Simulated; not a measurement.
## Electronic structure of CHF2Si (SMILES F/C=[Si-]\F) (charge −1) in real space

Input

```
crystal:
  periodic: [false, false, false]
  atoms:
    - {symbol: C, position_ang: [1.166105, 0.341041, -0.079563]}
    - {symbol: F, position_ang: [1.012738, 1.442863, -0.943242]}
    - {symbol: F, position_ang: [-1.433284, 0.530643, 0.841152]}
    - {symbol: Si, position_ang: [0.011381, -0.411489, 1.032656]}
    - {symbol: H, position_ang: [2.191840, -0.046588, -0.177822]}
basis:
  gaussian:
    orbitals: def2-TZVPD
hamiltonian:
  xc: {name: PBE0}
output: {forces: true, orbitals: {seedname: orbitals}}
total_charge: -1
```

Run with:

```sh
dft run input.yaml --threads 1 --pin off --max-ram 2610MiB --events-out events.jsonl --progress --plain --runs-dir runs
```

Geometry: B3LYP-D3(BJ)/def2-SVPD.

These are results of isolated molecule in a Gaussian basis; Kohn-Sham density functional theory, functional PBE0, not measurements.

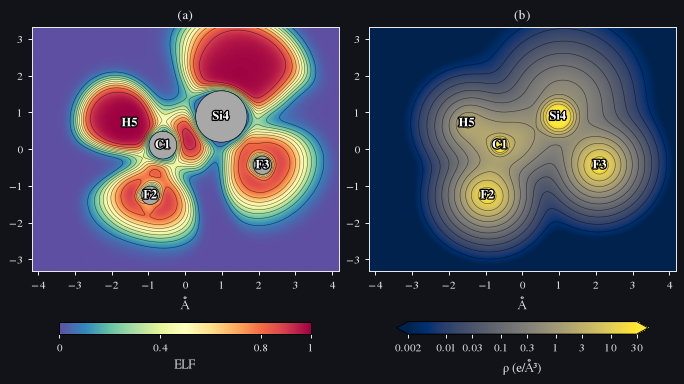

Figure 1. (a) electron localisation function; (b) total electron density on the molecular plane. Grey discs cover the atomic cores in the ELF map.

**Describe what can be read from this map.**

- The section cuts through C, F, Si and H sites.
- C–F (1.41 Å): the density is about 1.9 e/Å³ at the midpoint, with its minimum of 1.5 e/Å³ about 0.5 Å from C; the ELF peaks at about 0.85 between the atoms: a polar covalent bond.
- Si–F (1.74 Å): ρ is about 0.84 e/Å³ halfway; the ELF peaks at about 0.85 in the valence shell of F, 0.5 Å from its nucleus, and is about 0.50 at the midpoint.
- C–Si (1.77 Å): ρ is about 1.1 e/Å³ halfway; the ELF peaks at about 0.95 between the atoms (a covalent bond).
- C–H (1.10 Å): the density is about 1.9 e/Å³ at the midpoint; the ELF climbs to about 1 towards the hydrogen, as it does in any bond to H: a covalent bond by its length.
- The ELF also peaks beside F2, F3 and Si4, away from the bonds: lone-pair regions.

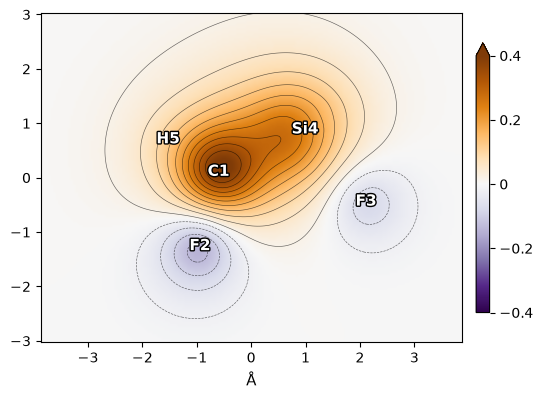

Figure 2. The HOMO on a plane 0.8 Å above the molecular plane (values in Å⁻³ᐟ²; the overall sign is arbitrary).

**Where does this orbital lie, and at what energy?**

It lies mainly on C1 (about 45 %), Si4 (about 35 %) and F2 (about 10 %); it changes sign across the molecular plane (π type); π-bonding across C1–Si4. Its energy is −0.49 eV.

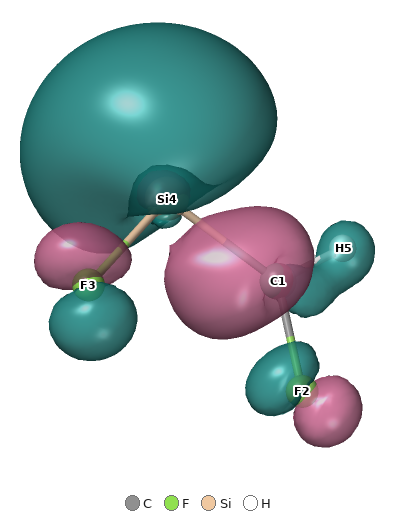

Figure 3. The HOMO−1 at ±0.1 Å⁻³ᐟ² (teal and pink are the two phases), seen at a tilt.

**What is the character of this orbital?**

Its weight (Hirshfeld) is mainly on Si4 (about 75 %), C1 (about 15 %) and F3 (about 5 %); it is symmetric in the molecular plane (an in-plane orbital: σ, lone-pair or in-plane π type). Its energy is −1.30 eV.

Cost: the run behind this (5 atoms in its input) needed 5.4 s (wall time) on one thread of Arm Neoverse V1. The host was shared, and the program was a development build.
